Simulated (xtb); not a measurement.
**CH7FSSi2: calculation of the molecule and its ions**

The run: calculation of the molecule and its ions of CH7FSSi2, SMILES C[SiH2][SiH](F)S. Method and program: GFN2-xTB, GBSA solvent h2o (xtb 6.7.1).

The geometry comes from this level: GFN2-xTB.

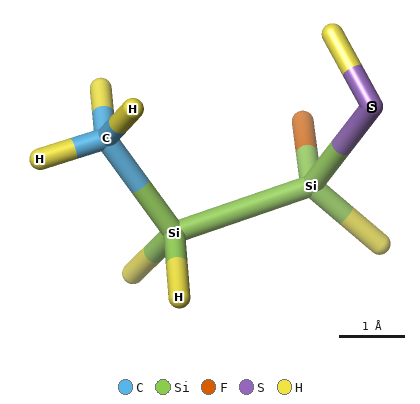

The input geometry (stick view, seen at a tilt).

### Input (struc.sdf)
```

     RDKit          3D

 12 11  0  0  0  0  0  0  0  0999 V2000
   -0.8900    0.9409    1.2625 C   0  0  0  0  0  0  0  0  0  0  0  0
    0.4815   -0.3590    1.0441 Si  0  0  0  0  0  4  0  0  0  0  0  0
    0.6739   -0.9627   -1.1825 Si  0  0  1  0  0  4  0  0  0  0  0  0
   -0.6990   -1.6999   -1.6295 F   0  0  0  0  0  0  0  0  0  0  0  0
    0.8251    0.7202   -2.5401 S   0  0  0  0  0  0  0  0  0  0  0  0
   -1.8469    0.5699    0.9035 H   0  0  0  0  0  0  0  0  0  0  0  0
   -1.0154    1.2142    2.3068 H   0  0  0  0  0  0  0  0  0  0  0  0
   -0.6612    1.8499    0.7107 H   0  0  0  0  0  0  0  0  0  0  0  0
    0.1662   -1.5442    1.8524 H   0  0  0  0  0  0  0  0  0  0  0  0
    1.7526    0.1954    1.5290 H   0  0  0  0  0  0  0  0  0  0  0  0
    1.6924   -1.8764   -1.6691 H   0  0  0  0  0  0  0  0  0  0  0  0
   -0.4791    0.9515   -2.5879 H   0  0  0  0  0  0  0  0  0  0  0  0
  2  1  1  0
  3  2  1  0
  4  3  1  0
  5  3  1  0
  6  1  1  0
  7  1  1  0
  8  1  1  0
  9  2  1  0
 10  2  1  0
  3 11  1  1
 12  5  1  0
M  END
$$$$
```

### File input.inp
```
$gbsa
   gbsagrid=tight
$end
```

Launched with:
```bash
xtb struc.sdf --gbsa h2o reference --acc 0.1 --etemp 1 --input input.inp --gfn 2 --wbo --vea > out.txt 2> xtb.err
```

### The program's output
```
* xtb version 6.7.1
   ID    Z sym.   atoms
    1    6 C      1
    2   14 Si     2, 3
    3    9 F      4
    4   16 S      5
    5    1 H      6-12

           -------------------------------------------------
          |                Calculation Setup                |
           -------------------------------------------------

          program call               : xtb struc.sdf --gbsa h2o reference --acc 0.1 --etemp 1 --input input.inp --gfn 2 --wbo --vea
          coordinate file            : struc.sdf
          omp threads                :                     1

           -------------------------------------------------
          |                 G F N 2 - x T B                 |
           -------------------------------------------------

      * Hamiltonian:
        H0-scaling (s, p, d)           1.850000    2.230000    2.230000
        zeta-weighting                 0.500000
      * Dispersion:
        s8                             2.700000
        a1                             0.520000
        a2                             5.000000
        s9                             5.000000
      * Repulsion:
        kExp                           1.500000    1.000000
        rExp                           1.000000
      * Coulomb:
        alpha                          2.000000
        third order                    shell-resolved
        anisotropic                    true
        a3                             3.000000
        a5                             4.000000
        cn-shift                       1.200000
        cn-exp                         4.000000
        max-rad                        5.000000

      * Solvation model:               GBSA
        Solvent                        h2o
        Parameter file                 internal GFN2-xTB/GBSA
        Dielectric constant                8.0200E+01
        Reference state                gsolv=reference [X=1]
        Free energy shift                  3.6712E-03 Eh       2.3037E+00 kcal/mol
        Temperature                        2.9815E+02 K
        Density                            1.0000E+00 kg/L
        Solvent mass                       1.8000E+01 g/mol
        Interaction kernel             Still
        Born radius scaling (c1)           1.5524E+00
        Born radii integrator          GBOBC
        Born offset                        2.4628E-02 a0       4.6540E-02 AA
        H-bond correction              true
        Ion screening                  false
        Surface tension                    1.0000E-05 Eh       1.5569E+01 dyn/cm
        Grid points                               974 per atom

          ...................................................
          :                      SETUP                      :
          :.................................................:
          :  # basis functions                  45          :
          :  # atomic orbitals                  42          :
          :  # shells                           20          :
          :  # electrons                        32          :
          :  max. iterations                   250          :
          :  Hamiltonian                  GFN2-xTB          :
          :  restarted?                      false          :
          :  GBSA solvation                   true          :
          :  PC potential                    false          :
          :  electronic temp.            1.0000000     K    :
          :  accuracy                    0.1000000          :
          :  -> integral cutoff          0.3500000E+02      :
          :  -> integral neglect         0.1000000E-08      :
          :  -> SCF convergence          0.1000000E-06 Eh   :
          :  -> wf. convergence          0.1000000E-04 e    :
          :  Broyden damping             0.4000000          :
          :  net charge                          0          :
          :  unpaired electrons                  0          :
          ...................................................

 iter      E             dE          RMSdq      gap      omega  full diag
   1    -17.2379191 -0.172379E+02  0.704E+00    4.57       0.0  T
   2    -17.3366886 -0.987694E-01  0.330E+00    4.02       1.0  T
   3    -17.3414217 -0.473310E-02  0.193E+00    4.23       1.0  T
   4    -17.3431461 -0.172447E-02  0.109E+00    3.96       1.0  T
   5    -17.3450097 -0.186359E-02  0.655E-01    4.05       1.0  T
   6    -17.3450279 -0.181664E-04  0.356E-01    4.08       1.0  T
   7    -17.3452537 -0.225776E-03  0.133E-01    4.08       1.0  T
   8    -17.3452704 -0.167589E-04  0.637E-02    4.09       1.0  T
   9    -17.3452661  0.432677E-05  0.523E-02    4.08       1.0  T
  10    -17.3452739 -0.776606E-05  0.177E-02    4.09       1.6  T
  11    -17.3452741 -0.194447E-06  0.586E-03    4.08       4.9  T
  12    -17.3452741 -0.607827E-07  0.283E-03    4.09      10.2  T
  13    -17.3452742 -0.121357E-07  0.858E-04    4.09      33.6  T
  14    -17.3452742 -0.120606E-08  0.247E-04    4.09     117.0  T
  15    -17.3452742 -0.346247E-10  0.135E-04    4.09     213.8  T
  16    -17.3452742 -0.126121E-10  0.457E-05    4.09     631.7  T
  17    -17.3452742 -0.425615E-11  0.867E-06    4.09    3331.0  T

   *** convergence criteria satisfied after 17 iterations ***

         #    Occupation            Energy/Eh            Energy/eV
      -------------------------------------------------------------
         1        2.0000           -0.8666008             -23.5814
       ...           ...                  ...                  ...
        10        2.0000           -0.4729673             -12.8701
        11        2.0000           -0.4710837             -12.8188
        12        2.0000           -0.4353340             -11.8460
        13        2.0000           -0.4315802             -11.7439
        14        2.0000           -0.4200594             -11.4304
        15        2.0000           -0.3980319             -10.8310
        16        2.0000           -0.3771014             -10.2615 (HOMO)
        17                         -0.2269540              -6.1757 (LUMO)
        18                         -0.2183833              -5.9425
        19                         -0.1884870              -5.1290
        20                         -0.1758139              -4.7841
        21                         -0.1593307              -4.3356
       ...                                ...                  ...
        42                          0.9644423              26.2438
      -------------------------------------------------------------
                  HL-Gap            0.1501474 Eh            4.0857 eV
             Fermi-level                  NaN Eh               NaN eV

 SCC (total)                   0 d,  0 h,  0 min,  0.016 sec
 SCC setup                      ...        0 min,  0.001 sec (  4.804%)
 Dispersion                     ...        0 min,  0.000 sec (  0.458%)
 classical contributions        ...        0 min,  0.000 sec (  0.084%)
 integral evaluation            ...        0 min,  0.002 sec ( 10.796%)
 iterations                     ...        0 min,  0.010 sec ( 60.352%)
 molecular gradient             ...        0 min,  0.004 sec ( 22.677%)
 printout                       ...        0 min,  0.000 sec (  0.725%)

         :::::::::::::::::::::::::::::::::::::::::::::::::::::
         ::                     SUMMARY                     ::
         :::::::::::::::::::::::::::::::::::::::::::::::::::::
         :: total energy             -17.219590033099 Eh    ::
         :: w/o Gsasa/hb/shift       -17.222020937377 Eh    ::
         :: gradient norm              0.007625679647 Eh/a0 ::
         :: HOMO-LUMO gap              4.085719199828 eV    ::
         ::.................................................::
         :: SCC energy               -17.345249236791 Eh    ::
         :: -> isotropic ES            0.049089465270 Eh    ::
         :: -> anisotropic ES         -0.000742837699 Eh    ::
         :: -> anisotropic XC          0.002622266745 Eh    ::
         :: -> dispersion             -0.008259307192 Eh    ::
         :: -> Gsolv                  -0.001131504758 Eh    ::
         ::    -> Gelec               -0.003562409036 Eh    ::
         ::    -> Gsasa                0.000516287347 Eh    ::
         ::    -> Ghb                 -0.001756615658 Eh    ::
         ::    -> Gshift               0.003671232589 Eh    ::
         :: repulsion energy           0.125659203692 Eh    ::
         :: add. restraining           0.000000000000 Eh    ::
         :: total charge               0.000000000000 e     ::
         :::::::::::::::::::::::::::::::::::::::::::::::::::::

           -------------------------------------------------
          |        vertical delta SCC EA calculation        |
           -------------------------------------------------

 iter      E             dE          RMSdq      gap      omega  full diag
   1    -17.4934488 -0.174934E+02  0.352E+00    0.23       0.0  T
   2    -17.5140285 -0.205798E-01  0.280E+00    0.32       1.0  T
   3    -17.5374226 -0.233941E-01  0.198E+00    0.26       1.0  T
   4    -17.5375122 -0.895935E-04  0.100E+00    0.26       1.0  T
   5    -17.5367481  0.764091E-03  0.847E-01    0.29       1.0  T
   6    -17.5408770 -0.412891E-02  0.416E-01    0.28       1.0  T
   7    -17.5408423  0.346832E-04  0.299E-01    0.28       1.0  T
   8    -17.5409091 -0.667419E-04  0.236E-01    0.28       1.0  T
   9    -17.5408936  0.154742E-04  0.198E-01    0.27       1.0  T
  10    -17.5409901 -0.964784E-04  0.690E-02    0.26       1.0  T
  11    -17.5409890  0.107252E-05  0.539E-02    0.26       1.0  T
  12    -17.5409898 -0.858381E-06  0.353E-02    0.26       1.0  T
  13    -17.5409920 -0.215506E-05  0.132E-02    0.26       2.2  T
  14    -17.5409922 -0.225476E-06  0.719E-03    0.26       4.0  T
  15    -17.5409923 -0.296435E-07  0.402E-03    0.26       7.2  T
  16    -17.5409923 -0.120839E-07  0.250E-03    0.26      11.5  T
  17    -17.5409923 -0.103536E-07  0.714E-04    0.26      40.4  T
  18    -17.5409923 -0.283862E-09  0.513E-04    0.26      56.3  T
  19    -17.5409923 -0.428503E-09  0.203E-04    0.26     141.9  T
  20    -17.5409923 -0.275975E-10  0.722E-05    0.26     400.1  T
  21    -17.5409923 -0.220979E-11  0.224E-05    0.26    1287.2  T
     SCC iter.                  ...        0 min,  0.012 sec
     gradient                   ...        0 min,  0.004 sec
------------------------------------------------------------------------
empirical EA shift (eV):    4.8455
delta SCC EA (eV):    0.4803
------------------------------------------------------------------------
           -------------------------------------------------
          |                Property Printout                |
           -------------------------------------------------

    * Orbital Energies and Occupations

         #    Occupation            Energy/Eh            Energy/eV
      -------------------------------------------------------------
         1        2.0000           -0.8073375             -21.9688
       ...           ...                  ...                  ...
         5        2.0000           -0.5437564             -14.7964
         6        2.0000           -0.4825419             -13.1306
         7        2.0000           -0.4796602             -13.0522
         8        2.0000           -0.4679091             -12.7325
         9        2.0000           -0.4545022             -12.3676
        10        2.0000           -0.4529389             -12.3251
        11        2.0000           -0.4503943             -12.2559
        12        2.0000           -0.4032230             -10.9723
        13        2.0000           -0.3883590             -10.5678
        14        2.0000           -0.3816358             -10.3848
        15        2.0000           -0.3534569              -9.6181
        16        2.0000           -0.3311339              -9.0106
        17        1.0000           -0.1665558              -4.5322 (HOMO)
        18                         -0.1569027              -4.2695 (LUMO)
        19                         -0.1399471              -3.8082
        20                         -0.1294112              -3.5215
        21                         -0.1011339              -2.7520
        22                         -0.0985840              -2.6826
        23                         -0.0655681              -1.7842
        24                         -0.0293798              -0.7995
        25                         -0.0183039              -0.4981
        26                          0.0114112               0.3105
        27                          0.0180095               0.4901
        28                          0.0242316               0.6594
       ...                                ...                  ...
        42                          1.0255058              27.9054
      -------------------------------------------------------------
                  HL-Gap            0.0096531 Eh            0.2627 eV
             Fermi-level                  NaN Eh               NaN eV

     #   Z          covCN         q      C6AA      α(0)
     1   6          3.649    -0.182    24.442     7.102
     2  14          3.650     0.307   102.421    19.403
     3  14          3.441     0.383   106.732    20.166
     4   9          0.705    -0.374    13.204     4.291
     5  16          1.796    -0.692   173.395    22.164
     6   1          0.925    -0.007     3.174     2.786
     7   1          0.925    -0.005     3.139     2.771
     8   1          0.925    -0.014     3.305     2.843
     9   1          0.917    -0.188     9.932     4.929
    10   1          0.917    -0.161     8.268     4.497
    11   1          0.921    -0.164     8.461     4.549
    12   1          0.923     0.095     1.833     2.117

 Mol. C6AA /au·bohr⁶  :       3287.171731
 Mol. C8AA /au·bohr⁸  :     128345.295602
 Mol. α(0) /au        :         97.618095

Wiberg/Mayer (AO) data.
largest (>0.10) Wiberg bond orders for each atom

 ---------------------------------------------------------------------------
     #   Z sym  total        # sym  WBO       # sym  WBO       # sym  WBO
 ---------------------------------------------------------------------------
     1   6      3.954 --     8      0.995     7      0.993     6      0.993
                             2      0.848
     2  14      3.895 --     3      1.101    10      0.876     9      0.874
                             1      0.848     5      0.100
     3  14      3.837 --     2      1.101     4      0.962    11      0.853
                             5      0.796
     4   9      1.046 --     3      0.962
     5  16      1.931 --    12      0.947     3      0.796     2      0.100
     6   1      1.000 --     1      0.993
     7   1      1.000 --     1      0.993
     8   1      1.000 --     1      0.995
     9   1      0.965 --     2      0.874
    10   1      0.974 --     2      0.876
    11   1      0.973 --     3      0.853
    12   1      0.990 --     5      0.947
 ---------------------------------------------------------------------------

molecular dipole:
                 x           y           z       tot (Debye)
 q only:       -0.665       0.204       2.669
   full:       -1.289       0.399       2.384       6.963
molecular quadrupole (traceless):
                xx          xy          yy          xz          yz          zz
 q only:        8.740      -2.697       5.135       6.426       0.229     -13.875
  q+dip:        8.011      -3.719       4.198       6.293       4.722     -12.208
   full:        7.278      -3.170       5.288       6.284       2.773     -12.566

           -------------------------------------------------
          | TOTAL ENERGY              -17.415308158418 Eh   |
          | GRADIENT NORM               0.089980183586 Eh/α |
          | HOMO-LUMO GAP               0.262673635075 eV   |
           -------------------------------------------------

------------------------------------------------------------------------
------------------------------------------------------------------------
 total:
 *  cpu-time:     0 d,  0 h,  0 min,  0.045 sec
 * ratio c/w:     0.998 speedup
 SCF:
 *  cpu-time:     0 d,  0 h,  0 min,  0.034 sec
 * ratio c/w:     0.998 speedup
```

### Standard error
```
normal termination of xtb
```

### Results in brief

```json
{"quantity": "outcome", "value": "converged"}
{"quantity": "electrons treated", "value": "32"}
{"quantity": "total energy", "value": "−17.219590 hartree"}
{"quantity": "dispersion energy", "value": "−0.008259 hartree"}
{"quantity": "solvation energy", "value": "−0.001132 hartree"}
{"quantity": "basis functions", "value": "45"}
{"quantity": "hardware", "value": "1 thread of Arm Neoverse N1, 98 GiB of memory available, shared host"}
{"quantity": "peak memory", "value": "0.071 GiB"}
```

### Remarks

Settings chosen away from the usual ones: method = gfn2-xtb; task = vea; x = {"accuracy": 0.1, "etemp": 1, "surface_grid": "tight"}; partner = base; sm = GBSA; solvent = h2o.
